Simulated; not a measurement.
**Single-point calculation, with input and output: GeHCl3 (charge −1)**

- system: GeHCl3, charge −1, multiplicity 2
- method: B3LYP/def2-SVP, UKS

The geometry was optimised with wB97X-V/def2-SVP.

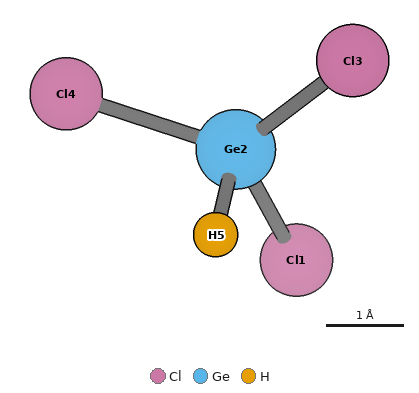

*The structure as given in the input (ball-and-stick view, seen at a tilt; atoms are numbered from 1 in the order of the input). Sticks mark near contacts.*

Bond lengths as drawn: Cl–Ge 2.35 Å and Ge–H 1.56 Å.

## Results in brief

| quantity | value |
| --- | --- |
| outcome | converged |
| total energy | −3457.756924 hartree |
| basis functions | 91 |
| ⟨S²⟩ | 0.752 |
| SCF solution under orbital rotations | stable |
| hardware | 1 thread of AMD EPYC (Zen 5), 32 GiB of memory available, shared host |
| wall time | 1.9 s |
| peak memory | 0.31 GiB |

## The input
```yaml
basis:
  gaussian:
    orbitals: def2-SVP
crystal:
  periodic: [false, false, false]
  atoms:
    - symbol: Cl
      position_ang: [-1.179108, 0.222198, 2.031320]
    - symbol: Ge
      position_ang: [-0.113714, -0.155819, -0.027774]
    - symbol: Cl
      position_ang: [1.517174, -1.839033, -0.183899]
    - symbol: Cl
      position_ang: [-1.082198, 0.690182, -1.993453]
    - symbol: H
      position_ang: [0.907947, 1.008973, 0.132606]
total_charge: -1
hamiltonian:
  xc: {name: B3LYP}
magnetization:
  spin_polarized: true
  initial_magnetization: 1
```

Run as:
```bash
dft run input.yaml --threads 1 --pin off --max-ram 3480MiB --events-out events.jsonl --progress --plain --runs-dir runs
```

## Log
```
Functional definition: B3LYP
  name "B3LYP"
  parameter a0 = 0.2
  parameter ax = 0.72
  parameter ac = 0.81
  exchange = (1 - a0 - ax)*slater_x + ax*b88_x + a0*exact_x
  correlation = (1 - ac)*vwn_rpa_c + ac*lyp_c
841 factors; integrals over basis functions are off by at most 1.3e-3 eV
mean field evaluation 1: about -94089.4673 eV, gradient 1.5e1 eV
mean field evaluation 2: about -94088.9454 eV, gradient 2.0e1 eV
mean field evaluation 4: about -94090.3171 eV, gradient 4.3e-1 eV
mean field evaluation 8: about -94090.3590 eV, gradient 2.5e-2 eV
mean field evaluation 16: about -94090.3590 eV, gradient 7.0e-5 eV
mean field -94090.35897752 eV, -3457.7569156878 hartree, gradient 7.0e-5 eV, S^2 0.752498; 0 other end points of the search recorded, 0 dependent functions left out
reference -94090.35920850 eV, -3457.7569241762 hartree; 43, 42 occupied and 48, 49 virtual orbitals, 841 factors
Total energy: -94090.35920850 eV, -3457.7569241762 hartree
```
